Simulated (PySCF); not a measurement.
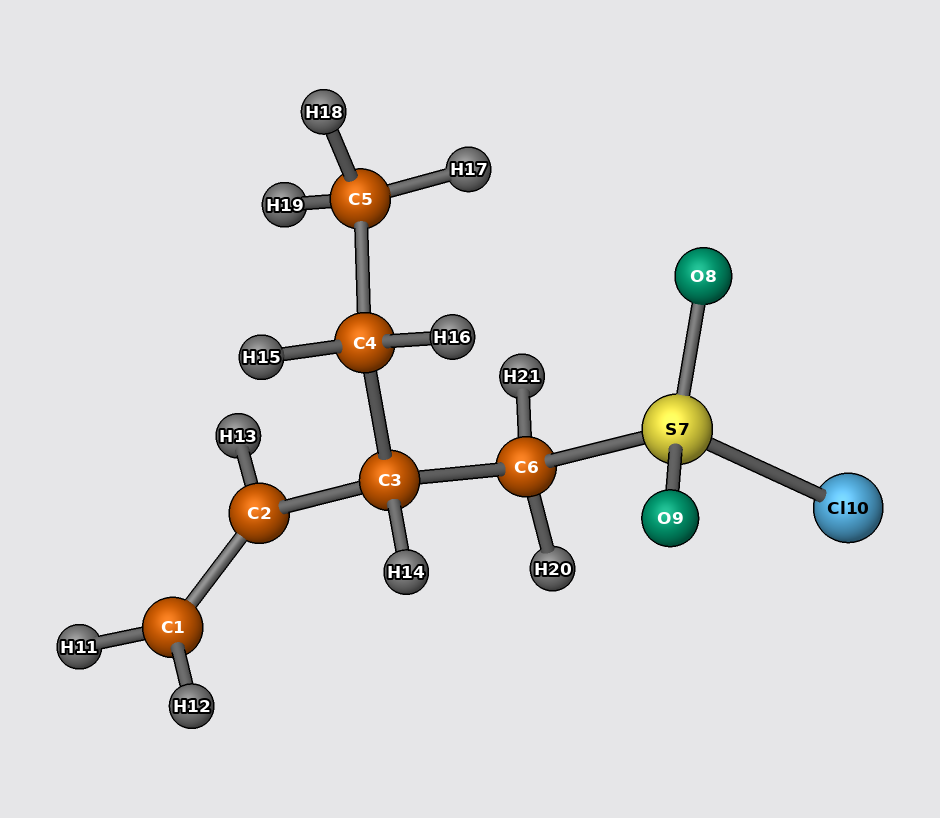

The questions are on IAO charges. The geometry was computed by an optimisation with GFN2-xTB. No frequency run is at hand to confirm it as a minimum. Method: PBE0/pcSseg-1, gas phase (PySCF 2.14.0).

### Which atom carries the highest charge (most positive or least negative)?

S7 (1.96 e).

### And the lowest?

O8, O9 (−0.83 e).

Give the IAO charges atom by atom.

```csv
atom,value (e)
C1,−0.31
C2,−0.14
C3,−0.11
C4,−0.26
C5,−0.43
C6,−0.44
S7,1.96
O8,−0.83
O9,−0.83
Cl10,−0.28
H11,0.16
H12,0.15
H13,0.14
H14,0.15
H15,0.14
H16,0.14
H17,0.15
H18,0.15
H19,0.13
H20,0.18
H21,0.18
```

Cost: the PBE0/pcSseg-1 NMR shielding run behind this (21 atoms in its input) took 57 s on one thread of Arm Neoverse V1, with a peak memory of 1.1 GiB. The host was shared with other jobs.
